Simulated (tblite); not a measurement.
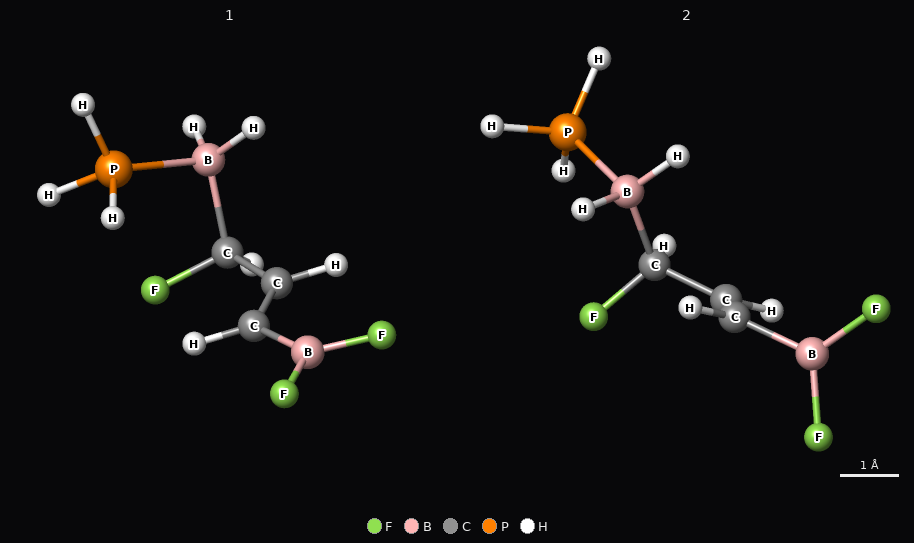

Two geometries of C3H8B2F3P, drawn at one scale. One is the start of a relaxation, the other its converged end. A ball-and-stick model, seen from a free direction.

Method: tblite 0.8.0, GFN2-xTB geometry optimisation, gas phase. 

Which geometry has the lower energy?

Answer. Structure 1 is the relaxed one. An H atom moves most after the best rigid fit: 2.97 Å. By element the largest moves are H 2.97 Å, F 2.09 Å, B 1.46 Å, P 1.21 Å, C 0.84 Å. Near-neighbour distances that change, for instance: F–P 3.272 → 2.531 Å, B–F 1.456 → 1.325 Å, B–C 1.587 → 1.669 Å, B–H 1.216 → 1.187 Å. Bond angles that change, for instance: H–P–H 110.5° → 98.7°, H–P–H 108.7° → 98.8°, B–P–H 109.5° → 119.3°. Among other motions, groups turn about B–C by about 115°, B–C by about 90°, B–P by about 75°. Over 215 geometry steps the energy falls by 1.870 eV. The run took 2.9 s on 1 thread of Arm Neoverse N1 (shared host).
